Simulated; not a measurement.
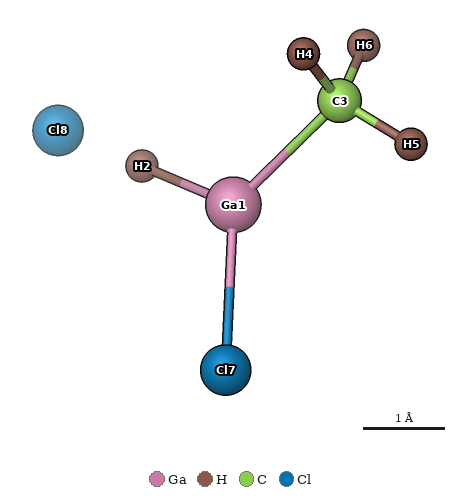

**Figure 1.** The structure as given in the input (ball-and-stick view, seen at a tilt; atoms are numbered from 1 in the order of the input). Sticks mark near contacts. Bond lengths as drawn: Cl–Ga 2.24 Å, C–Ga 1.98 Å, C–H 1.11 Å and Ga–H 1.82 Å.

**Mending a geometry relaxation on CH4Cl2Ga**

System: CH4Cl2Ga, multiplicity 2.
Method of run A: UKS PBE0-D4/def2-SVP.

The run did not end well. The input holds or restrains some coordinates. Text and figures count atoms from 1; the logs count them from 0 in places.

**Input file, run A**
```yaml
crystal:
  periodic: [false, false, false]
  atoms:
    - { symbol: Ga, position_ang: [0.0, 0.0, 0.0] }
    - { symbol: H, position_ang: [0.0, 0.0, 1.82] }
    - { symbol: C, position_ang: [1.7147, 0.0, -0.99] }
    - { symbol: H, position_ang: [2.0443, -1.0462, -1.1602] }
    - { symbol: H, position_ang: [1.5782, 0.508, -1.9674] }
    - { symbol: H, position_ang: [2.4842, 0.5381, -0.3982] }
    - { symbol: Cl, position_ang: [-1.9398, 0.0, -1.12] }
    - { symbol: Cl, position_ang: [0.0, 0.0, 3.49] }
magnetization:
  spin_polarized: true
  initial_magnetization: 1
basis:
  gaussian: { orbitals: def2-SVP }
hamiltonian:
  xc: pbe0
  dispersion: d4
relax:
  f_tol: 0.15
  max_steps: 25
  restrain:
    - { distance: [1, 7], at: 2.57, k: 30.0 }
    - { distance: [0, 1], at: 1.57, k: 30.0 }
```

Launched with:
```bash
dft run input.yaml --threads 4 --pin off --max-ram 5120MiB --backend cpu --events-out ev --progress --plain --runs-dir out
```

Hardware: 4 threads of Arm Neoverse V1, 24 GiB of memory available, shared host.

**Output, shortened to warnings, some set-up lines, iterations and results (run A)**
```
Error: geometry relaxation did not converge after 25 steps: max|allowed force component| = 1.03e0 eV/Å without the restraints, 2.86e-1 eV/Å with the forces of `relax.restrain` added, the figure compared with `relax.f_tol` (threshold 1.5e-1). Raise `relax.max_steps` over both its present limit and 25, loosen `relax.f_tol`, or start from a geometry closer to equilibrium; or lower a very stiff …
[...]
mean field evaluation 1: about -78488.8502 eV, gradient 3.3e1 eV
mean field evaluation 2: about -78484.6932 eV, gradient 4.3e1 eV
mean field evaluation 4: about -78494.0819 eV, gradient 1.3e0 eV
mean field evaluation 8: about -78494.0983 eV, gradient 8.1e-2 eV
mean field evaluation 16: about -78494.0984 eV, gradient 7.7e-5 eV
[... 24 lines ...]
relax step  22: F+E_penalty+E_count = -78494.76881777 eV  Δ(F+E_penalty+E_count) = -7.219e-3 eV  max|allowed force component| = 1.011e0 eV/Å  E_restraint = 0.01629851 eV  …
relax step  23: F+E_penalty+E_count = -78494.76904016 eV  Δ(F+E_penalty+E_count) = -2.224e-4 eV  max|allowed force component| = 9.805e-1 eV/Å  E_restraint = 0.01212351 eV  …
relax step  24: F+E_penalty+E_count = -78494.76814339 eV  Δ(F+E_penalty+E_count) = +8.968e-4 eV  max|allowed force component| = 1.026e0 eV/Å  E_restraint = 0.00877757 eV  …
mean field evaluation 256: about -78494.6156 eV, gradient 1.8e-5 eV
relax step  25: F+E_penalty+E_count = -78494.78594739 eV  Δ(F+E_penalty+E_count) = -1.780e-2 eV  max|allowed force component| = 8.326e-1 eV/Å  E_restraint = 0.03309534 eV  …
  distance H 1 - Cl 7 = 2.5931 Å
  distance Ga 0 - H 1 = 1.6109 Å
[...]
```

What went wrong, and how is the input to be mended?

Answer. The run did not converge: “geometry relaxation did not converge after 25 steps: max|allowed force component| = 1.03e0 eV/Å without the restraints, 2.86e-1 eV/Å with the forces of `relax.restrain` added, the figure compared with `relax.f_tol` (threshold 1.5e-1). Raise `relax.max_steps` over both its present limit and 25, loosen `relax.f_tol`, or start from a geometry closer to equilibrium …” Its last values aren't those of a finished run.

A run of the same system that converges differs from this input as follows (lines with − go, lines with + come):
```diff
-    - { distance: [1, 7], at: 2.57, k: 30.0 }
-    - { distance: [0, 1], at: 1.57, k: 30.0 }
+    - { distance: [1, 7], at: 1.37, k: 30.0 }
+    - { distance: [0, 1], at: 2.77, k: 30.0 }
+output:
+  orbitals: {}
```

**Output, shortened to warnings, some set-up lines, iterations and results (run B)**
```
[...]
mean field evaluation 1: about -78488.8502 eV, gradient 3.3e1 eV
mean field evaluation 2: about -78484.6932 eV, gradient 4.3e1 eV
mean field evaluation 4: about -78494.0819 eV, gradient 1.3e0 eV
mean field evaluation 8: about -78494.0983 eV, gradient 8.1e-2 eV
mean field evaluation 16: about -78494.0984 eV, gradient 7.7e-5 eV
relax step   1: F+E_penalty+E_count = -78494.23416280 eV  Δ(F+E_penalty+E_count) = +0.000e0 eV  max|allowed force component| = 1.524e0 eV/Å  E_restraint = 14.88750000 eV  …
relax step   2: F+E_penalty+E_count = -78494.49918839 eV  Δ(F+E_penalty+E_count) = -2.650e-1 eV  max|allowed force component| = 1.825e0 eV/Å  E_restraint = 5.36581237 eV  …
relax step   3: F+E_penalty+E_count = -78494.42721929 eV  Δ(F+E_penalty+E_count) = +7.197e-2 eV  max|allowed force component| = 2.135e0 eV/Å  E_restraint = 0.94553768 eV  …
mean field evaluation 32: about -78494.3622 eV, gradient 4.2e0 eV
relax step   4: F+E_penalty+E_count = -78494.54615004 eV  Δ(F+E_penalty+E_count) = -1.189e-1 eV  max|allowed force component| = 1.421e0 eV/Å  E_restraint = 0.05205918 eV  …
relax step   5: F+E_penalty+E_count = -78494.64188161 eV  Δ(F+E_penalty+E_count) = -9.573e-2 eV  max|allowed force component| = 1.374e0 eV/Å  E_restraint = 0.00559430 eV  …
relax step   6: F+E_penalty+E_count = -78494.67889431 eV  Δ(F+E_penalty+E_count) = -3.701e-2 eV  max|allowed force component| = 1.042e0 eV/Å  E_restraint = 0.01649614 eV  …
relax step   7: F+E_penalty+E_count = -78494.69007370 eV  Δ(F+E_penalty+E_count) = -1.118e-2 eV  max|allowed force component| = 9.925e-1 eV/Å  E_restraint = 0.01890661 eV  …
mean field evaluation 64: about -78494.4892 eV, gradient 3.4e0 eV
mean field -78494.56444663 eV, -2884.6220378868 hartree, gradient 2.5e-5 eV, S^2 0.753533; 1 other end points of the search recorded, 0 dependent functions left out
the calculation of the forces begins
reference -78494.56447678 eV, -2884.6220389948 hartree; 38, 37 occupied and 64, 65 virtual orbitals, 1056 factors
Total energy: -78494.69010386 eV, -2884.6266557048 hartree
Atom 0 at     0.030012     0.017119    -0.168363 Å, force    -0.045685     0.009819     0.030685 eV/Å
Atom 1 at    -0.380524     0.035088     2.567551 Å, force     0.381027    -0.024686     0.899800 eV/Å
Atom 2 at     1.759001     0.017747    -1.158930 Å, force    -0.053391    -0.031558    -0.005543 eV/Å
Atom 3 at     2.011343    -1.032731    -1.370243 Å, force    -0.002314    -0.016501    -0.014401 eV/Å
Atom 4 at     1.622626     0.562928    -2.105178 Å, force    -0.012187    -0.004281     0.029123 eV/Å
Atom 5 at     2.555380     0.468034    -0.555938 Å, force     0.054608     0.043515     0.032700 eV/Å
Atom 6 at    -1.803835    -0.070547    -1.351691 Å, force     0.036691    -0.001065     0.020121 eV/Å
Atom 7 at     0.087595     0.002261     3.816992 Å, force    -0.358751     0.024757    -0.992485 eV/Å
Dipole moment:     0.432518     0.018211    -0.280111 e Å
```

**The two runs side by side**

| quantity | run A | run B |
| --- | --- | --- |
| outcome | not converged | converged |
| total energy (hartree) | – | −2884.626656 |
| ⟨S²⟩ | – | 0.754 |
| largest force (eV/Å) | – | 1.056 |
| basis functions | – | 102 |
| wall time (shared host) | 90 s | 20 s |
